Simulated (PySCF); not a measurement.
C₄H₅O₂ (doublet)

The calculation's input:

```
{"job": {"kind": "epr", "basis": "pcH-1"}, "charge": 0, "multiplicity": 2}
C     -2.172186    -0.433868     0.147205
C     -0.840648    -0.601839    -0.074220
C      0.110043     0.397634     0.103210
C      1.511932     0.151795    -0.150145
O      1.995444    -0.897193    -0.522393
O      2.272835     1.246451     0.074175
H     -2.873211    -1.234909    -0.003996
H     -2.567198     0.510492     0.481909
H     -0.467556    -1.561106    -0.409981
H     -0.166038     1.386098     0.434543
H      3.202007     1.039116    -0.106271
```

Launched as:

```sh
OMP_NUM_THREADS=1 python probes_run.py task.json out
```

Geometry: GFN2-xTB.

All numbers below come from UKS B3LYP, pcH-1 on C H O, non-relativistic, mean-field spin-orbit, GIAO in PySCF.

Question: What will maps of the electron density, electron localisation function and spin density show?

Answer: C–O (1.21 Å): ρ is about 3.3 e/Å³ halfway; the ELF peaks at about 0.85 between the atoms (a multiple bond).
C–C (1.36 Å): ρ at the midpoint is about 2.2 e/Å³; the ELF peaks at about 0.95 between the atoms (localised, covalent bonding).
O–H (0.97 Å): the density is about 3.7 e/Å³ at the midpoint; the ELF climbs to about 1 towards the hydrogen, as it does in any bond to H (a covalent bond by its length).
C–O (1.35 Å): the density is about 2.4 e/Å³ at the midpoint, with its minimum of 2 e/Å³ about 0.5 Å from C; the ELF peaks at about 0.90 between the atoms; a shared but strongly polarised pair.
The unpaired spin (1 electron) lies mostly on C3 (about 0.4), C1 (about 0.4) and O5 (about 0.1), in electrons by Hirshfeld's partition.

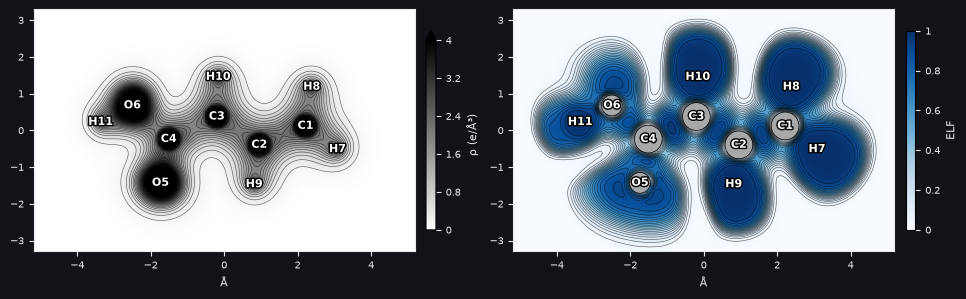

Computed electron density and electron localisation function on the molecular plane, in this order. Grey discs cover the atomic cores in the ELF map. 

The PySCF run behind this (11 atoms in its input) took 24 s of wall time on one thread of Intel Xeon at 2.6 GHz, with a peak memory of 0.68 GiB. The host was shared with other jobs, which can slow a run.
